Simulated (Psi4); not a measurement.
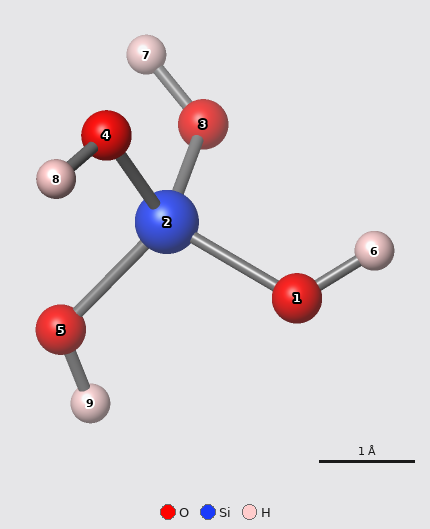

Fig. 1: The structure as given in the input (ball-and-stick view, seen at a tilt; atoms are numbered from 1 in the order of the input). Bond lengths as drawn: H–O 0.96 Å and O–Si 1.63 Å.

SiH$_{4}$O$_{4}$: single-point calculation

The run: single-point calculation of SiH$_{4}$O$_{4}$, multiplicity 3. Method and program: B3LYP/6-31G*, UKS (Psi4 1.11).

The geometry is that of the parent species in another charge or spin state. The geometry comes from this level: PBE0-D4/def2-TZVP.

Input (h4o4si.py):
```python
import psi4

psi4.set_memory('2200 MB')
psi4.set_num_threads(1)
psi4.core.set_output_file('run.log', False)

m = psi4.geometry("""
0 3
O     -0.969050     0.776350    -1.057560
Si     0.000010     0.000030    -0.000040
O      1.527610     0.433680    -0.372150
O     -0.043140    -1.629280    -0.059900
O     -0.515400     0.419370     1.489460
H     -0.639460     0.869750    -1.952330
H      2.226280    -0.135170    -0.046190
H     -0.768040    -2.056130     0.398680
H     -0.818790     1.321420     1.600040
symmetry c1
""")

options = {'basis': '6-31G*', 'reference': 'uks', 'puream': False, 'e_convergence': 1e-09, 'd_convergence': 1e-08, 'scf_type': 'pk', 'dft_radial_points': 99, 'dft_spherical_points': 590, 'maxiter': 100}
psi4.set_options(options)

e, wfn = psi4.energy("B3LYP", molecule=m, return_wfn=True)
psi4.oeprop(wfn, "LOWDIN_CHARGES", "DIPOLE", "MULLIKEN_CHARGES")
print(f'total energy {e:.8f} hartree = {e * 27.211386:.5f} eV')
```

Hardware: 1 thread of AMD EPYC (Zen 3), 24 GiB of memory available, shared host.

Run as:
```bash
python h4o4si.py
```

The program's output:
```
=> Loading Basis Set <=

    Name: 6-31G*
    Role: ORBITAL
    Keyword: BASIS

         ---------------------------------------------------------
                                   SCF
                              UKS Reference
                        1 Threads,   2098 MiB Core
         ---------------------------------------------------------

  ==> Geometry <==

    Molecular point group: c1
    Full point group: C1

    Geometry (in Angstrom), charge = 0, multiplicity = 3:

       Center              X                  Y                   Z               Mass
    ------------   -----------------  -----------------  -----------------  -----------------
         O           -0.969056142330     0.776322624876    -1.057525446168    15.994914619570
         SI           0.000003857670     0.000002624876    -0.000005446168    27.976926534650
         O            1.527603857670     0.433652624876    -0.372115446168    15.994914619570
         O           -0.043146142330    -1.629307375124    -0.059865446168    15.994914619570
         O           -0.515406142330     0.419342624876     1.489494553832    15.994914619570
         H           -0.639466142330     0.869722624876    -1.952295446168     1.007825032230
         H            2.226273857670    -0.135197375124    -0.046155446168     1.007825032230
         H           -0.768046142330    -2.056157375124     0.398714553832     1.007825032230
         H           -0.818796142330     1.321392624876     1.600074553832     1.007825032230

  Running in c1 symmetry.

  Rotational constants: A =      0.13812  B =      0.13812  C =      0.12358 [cm^-1]
  Rotational constants: A =   4140.79494  B =   4140.76982  C =   3704.82868 [MHz]
  Nuclear repulsion =  269.977267005942508

  Charge       = 0
  Multiplicity = 3
  Electrons    = 50
  Nalpha       = 26
  Nbeta        = 24

  ==> Algorithm <==

  SCF Algorithm Type is PK.
  DIIS enabled.
  MOM disabled.
  Fractional occupation disabled.
  Guess Type is SAD.
  Energy threshold   = 1.00e-09
  Density threshold  = 1.00e-08
  Integral threshold = 1.00e-12

  ==> Primary Basis <==

  Basis Set: 6-31G*
    Blend: 6-31G*
    Number of shells: 40
    Number of basis functions: 87
    Number of Cartesian functions: 87
    Spherical Harmonics?: false
    Max angular momentum: 2

  ==> DFT Potential <==

   => LibXC <=

    Version 7.1.2

   => Composite Functional: B3LYP <=

    B3LYP Hyb-GGA Exchange-Correlation Functional

    Deriv               =              1
    GGA                 =           TRUE
    Meta                =          FALSE

    Exchange Hybrid     =           TRUE
    MP2 Hybrid          =          FALSE

   => Exchange Functionals <=

    0.0800   Slater exchange
    0.7200         Becke 88

   => Exact (HF) Exchange <=

    0.2000               HF

   => Correlation Functionals <=

    0.1900   Vosko, Wilk & Nusair (VWN5_RPA)
    0.8100   Lee, Yang & Parr

   => LibXC Density Thresholds  <==

    XC_HYB_GGA_XC_B3LYP:  1.00E-15

   => Molecular Quadrature <=

    Radial Scheme          =       TREUTLER
    Pruning Scheme         =           NONE
    Nuclear Scheme         =       TREUTLER

    Blocking Scheme        =         OCTREE
    BS radius alpha        =              1
    Pruning alpha          =              1
    Radial Points          =             99
    Spherical Points       =            590
    Total Points           =         500271
    Total Blocks           =           3549
    Max Points             =            256
    Max Functions          =             85
    Weights Tolerance      =       1.00E-15

  ==> Integral Setup <==

  Using in-core PK algorithm.
   Calculation information:
      Number of atoms:                   9
      Number of AO shells:              40
      Number of primitives:            103
      Number of atomic orbitals:        87
      Number of basis functions:        87

      Integral cutoff                 1.00e-12
      Number of threads:                 1

  Performing in-core PK
  Using 14657412 doubles for integral storage.
  We computed 313247 shell quartets total.
  Whereas there are 336610 unique shell quartets.

  ==> DiskJK: Disk-Based J/K Matrices <==

    J tasked:                  Yes
    K tasked:                  Yes
    wK tasked:                  No
    Memory [MiB]:              535
    Schwarz Cutoff:          1E-12

  Cached 100.0% of DFT collocation blocks in 1.013 [GiB].

  Minimum eigenvalue in the overlap matrix is 8.8840168936E-03.
  Reciprocal condition number of the overlap matrix is 1.4211981190E-03.
    Using symmetric orthogonalization.

  ==> Pre-Iterations <==

  SCF Guess: Superposition of Atomic Densities via on-the-fly atomic UHF (no occupation information).

   -------------------------
    Irrep   Nso     Nmo
   -------------------------
     A         87      87
   -------------------------
    Total      87      87
   -------------------------

  ==> Iterations <==

                        Total Energy        Delta E     RMS |[F,P]|

   @UKS iter SAD:  -592.33023423239376   -5.92330e+02   0.00000e+00
   @UKS iter   1:  -592.25224950833740    7.79847e-02   1.20239e-02 DIIS/ADIIS
   @UKS iter   2:  -591.80604748110670    4.46202e-01   1.72164e-02 DIIS/ADIIS
   @UKS iter   3:  -592.57262778475354   -7.66580e-01   5.30834e-03 DIIS/ADIIS
   @UKS iter   4:  -592.63904953804649   -6.64218e-02   3.18350e-03 DIIS/ADIIS
   @UKS iter   5:  -592.67428458802101   -3.52350e-02   2.80132e-04 DIIS/ADIIS
   @UKS iter   6:  -592.67456813159254   -2.83544e-04   1.23402e-04 DIIS/ADIIS
   @UKS iter   7:  -592.67462839656741   -6.02650e-05   5.30073e-05 DIIS
   @UKS iter   8:  -592.67463074908187   -2.35251e-06   6.03489e-05 DIIS
   @UKS iter   9:  -592.67464586556434   -1.51165e-05   3.50725e-05 DIIS
   @UKS iter  10:  -592.67464896846320   -3.10290e-06   3.50053e-05 DIIS
   @UKS iter  11:  -592.67465344483333   -4.47637e-06   3.16914e-05 DIIS
   @UKS iter  12:  -592.67465678060705   -3.33577e-06   3.02404e-05 DIIS
   @UKS iter  13:  -592.67466264365976   -5.86305e-06   1.80640e-05 DIIS
   @UKS iter  14:  -592.67466690861818   -4.26496e-06   1.31533e-05 DIIS
   @UKS iter  15:  -592.67466937027768   -2.46166e-06   3.83740e-06 DIIS
   @UKS iter  16:  -592.67466954517204   -1.74894e-07   2.28326e-07 DIIS
   @UKS iter  17:  -592.67466954670090   -1.52886e-09   6.40638e-08 DIIS
   @UKS iter  18:  -592.67466954673910   -3.81988e-11   2.81100e-08 DIIS
   @UKS iter  19:  -592.67466954676195   -2.28511e-11   4.71272e-08 DIIS
   @UKS iter  20:  -592.67466954677707   -1.51203e-11   2.84073e-08 DIIS
   @UKS iter  21:  -592.67466954678514   -8.07177e-12   1.44561e-08 DIIS
   @UKS iter  22:  -592.67466954678707   -1.93268e-12   9.56532e-09 DIIS
  Energy and wave function converged.

  ==> Post-Iterations <==

   Electrons on quadrature grid:
      Nalpha   =   25.9999953533 ; deviation = -4.647e-06
      Nbeta    =   24.0000001619 ; deviation = 1.619e-07
      Ntotal   =   49.9999955152 ; deviation = -4.485e-06

   @Spin Contamination Metric:   5.370028951E-03
   @S^2 Expected:                2.000000000E+00
   @S^2 Observed:                2.005370029E+00
   @S   Expected:                1.000000000E+00
   @S   Observed:                1.000000000E+00

    Orbital Energies [Eh]
    ---------------------

    Alpha Occupied:

       1A    -66.221331     2A    -19.205925     3A    -19.205900
       4A    -19.203351     5A    -19.203302     6A     -5.359659
       7A     -3.719101     8A     -3.718832     9A     -3.718650
      10A     -1.086539    11A     -1.051933    12A     -1.049123
      13A     -1.045342    14A     -0.626447    15A     -0.567210
      16A     -0.566246    17A     -0.558036    18A     -0.447205
      19A     -0.421097    20A     -0.419179    21A     -0.413094
      22A     -0.404091    23A     -0.389500    24A     -0.377431
      25A     -0.368683    26A     -0.037367

    Alpha Virtual:

      27A      0.053936    28A      0.054035    29A      0.055890
      30A      0.142304    31A      0.143453    32A      0.153756
      33A      0.182790    34A      0.278241    35A      0.291123
      36A      0.330722    37A      0.331358    38A      0.504926
      39A      0.597146    40A      0.770759    41A      0.781351
      42A      0.781881    43A      0.796646    44A      0.854645
      45A      0.905746    46A      0.908913    47A      0.910436
      48A      0.941100    49A      0.949135    50A      0.954210
      51A      0.974343    52A      1.032080    53A      1.033237
      54A      1.060569    55A      1.160483    56A      1.162936
      57A      1.179853    58A      1.198637    59A      1.267786
      60A      1.279325    61A      1.281549    62A      1.405671
      63A      1.667560    64A      1.671979    65A      1.681036
      66A      1.687808    67A      1.710242    68A      1.720371
      69A      1.724571    70A      1.947428    71A      1.949732
      72A      1.952348    73A      2.045406    74A      2.095905
      75A      2.366476    76A      2.366873    77A      2.368609
      78A      2.466095    79A      2.486159    80A      2.670430
      81A      2.671171    82A      2.691795    83A      2.927006
      84A      3.570591    85A      3.677478    86A      3.682329
      87A      3.684251

    Beta Occupied:

       1A    -66.221018     2A    -19.195891     3A    -19.195872
       4A    -19.193799     5A    -19.193758     6A     -5.359078
       7A     -3.718780     8A     -3.718535     9A     -3.718533
      10A     -1.064189    11A     -1.026620    12A     -1.025213
      13A     -1.020761    14A     -0.617600    15A     -0.557457
      16A     -0.556158    17A     -0.547554    18A     -0.418141
      19A     -0.401458    20A     -0.401282    21A     -0.396595
      22A     -0.365185    23A     -0.352425    24A     -0.325297

    Beta Virtual:

      25A     -0.279412    26A      0.018327    27A      0.076011
      28A      0.076271    29A      0.078193    30A      0.155328
      31A      0.156717    32A      0.170945    33A      0.197447
      34A      0.287927    35A      0.297671    36A      0.337244
      37A      0.337882    38A      0.509889    39A      0.609978
      40A      0.779764    41A      0.788428    42A      0.788956
      43A      0.807848    44A      0.872838    45A      0.918142
      46A      0.922113    47A      0.923378    48A      0.951926
      49A      0.971466    50A      0.971916    51A      0.984549
      52A      1.042929    53A      1.045415    54A      1.078008
      55A      1.171177    56A      1.172354    57A      1.188808
      58A      1.206540    59A      1.279681    60A      1.290472
      61A      1.291234    62A      1.414314    63A      1.684098
      64A      1.684406    65A      1.697395    66A      1.705259
      67A      1.722637    68A      1.737077    69A      1.738336
      70A      1.962864    71A      1.965372    72A      1.965541
      73A      2.059879    74A      2.110391    75A      2.378756
      76A      2.379411    77A      2.382005    78A      2.474501
      79A      2.496194    80A      2.680217    81A      2.681065
      82A      2.700033    83A      2.930504    84A      3.585217
      85A      3.691641    86A      3.696930    87A      3.698140

    Final Occupation by Irrep:
              A
    DOCC [    24 ]
    SOCC [     2 ]
    NA   [    26 ]
    NB   [    24 ]

  @UKS Final Energy:  -592.67466954678707

   => Energetics <=

    Nuclear Repulsion Energy =            269.9772670059425081
    One-Electron Energy =               -1354.4463815019780668
    Two-Electron Energy =                 537.7319634770910852
    DFT Exchange-Correlation Energy =     -45.9375185278425349
    Empirical Dispersion Energy =           0.0000000000000000
    VV10 Nonlocal Energy =                  0.0000000000000000
    Total Energy =                       -592.6746695467870722

  UHF NO Occupations:
  HONO-2 :   24  A 1.9988821
  HONO-1 :   25  A 1.0000000
  HONO-0 :   26  A 1.0000000
  LUNO+0 :   27  A 0.0011179
  LUNO+1 :   28  A 0.0006713
  LUNO+2 :   29  A 0.0004981
  LUNO+3 :   30  A 0.0000964

Computation Completed

Properties will be evaluated at   0.000000,   0.000000,   0.000000 [a0]

Properties computed using the SCF density matrix

 Multipole Moments:

 ------------------------------------------------------------------------------------
     Multipole            Electronic (a.u.)      Nuclear  (a.u.)        Total (a.u.)
 ------------------------------------------------------------------------------------

 L = 1.  Multiply by 2.5417464519 to convert [e a0] to [Debye]
 Dipole X            :          0.0089384           -0.0000323            0.0089061
 Dipole Y            :          0.0077145           -0.0002244            0.0074901
 Dipole Z            :          0.0095694            0.0003169            0.0098863
 Magnitude           :                                                    0.0152695

 ------------------------------------------------------------------------------------

	total time  =         48 seconds =       0.80 minutes

Properties will be evaluated at   0.000000,   0.000000,   0.000000 [a0]
OEProp: No title given, name of density matrix used for the following properties is 'SCF alpha density'

 Multipole Moments:

 ------------------------------------------------------------------------------------
     Multipole            Electronic (a.u.)      Nuclear  (a.u.)        Total (a.u.)
 ------------------------------------------------------------------------------------

 L = 1.  Multiply by 2.5417464519 to convert [e a0] to [Debye]
 Dipole X            :          0.0089384           -0.0000323            0.0089061
 Dipole Y            :          0.0077145           -0.0002244            0.0074901
 Dipole Z            :          0.0095694            0.0003169            0.0098863
 Magnitude           :                                                    0.0152695

 ------------------------------------------------------------------------------------
  Mulliken Charges: (a.u.)
   Center  Symbol    Alpha    Beta     Spin     Total
       1     O     4.34902  4.12631  0.22272 -0.47533
       2    SI     6.99235  6.46478  0.52757  0.54287
       3     O     4.35069  4.11061  0.24009 -0.46130
       4     O     4.34905  4.12612  0.22293 -0.47517
       5     O     4.35069  4.11074  0.23995 -0.46143
       6     H     0.39846  0.26540  0.13306  0.33615
       7     H     0.40563  0.26533  0.14030  0.32904
       8     H     0.39854  0.26538  0.13316  0.33608
       9     H     0.40557  0.26534  0.14023  0.32909

   Total alpha = 26.00000, Total beta = 24.00000, Total charge =  0.00000

  Lowdin Charges: (a.u.)
   Center  Symbol    Alpha    Beta     Spin     Total
       1     O     4.40307  4.08523  0.31784 -0.48830
       2    SI     6.76894  6.51137  0.25758  0.71969
       3     O     4.40263  4.06271  0.33991 -0.46534
       4     O     4.39626  4.07819  0.31807 -0.47446
       5     O     4.40614  4.06673  0.33941 -0.47287
       6     H     0.40280  0.29810  0.10470  0.29911
       7     H     0.40912  0.30020  0.10891  0.29068
       8     H     0.40374  0.29891  0.10482  0.29735
       9     H     0.40731  0.29855  0.10875  0.29414

  Total alpha = 26.00000, Total beta = 24.00000, Total charge = -0.00000
```

Standard output:
```
total energy -592.67466955 hartree = -16127.49921 eV
```

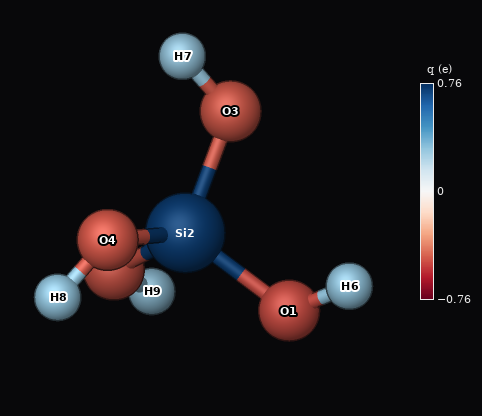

Fig. 2: Löwdin charges, as the colour of each atom (ball-and-stick view, seen at a tilt; atoms are numbered from 1 in the order of the input). By element: O −0.49 to −0.47, Si +0.72 and H +0.29 to +0.30 e.

Summary:

- outcome: converged
- total energy: −592.674670 hartree
- basis functions: 87
- ⟨S²⟩: 2.005
- dipole moment: 0.04 D
- wall time: 50 s
- peak memory: 1.4 GiB
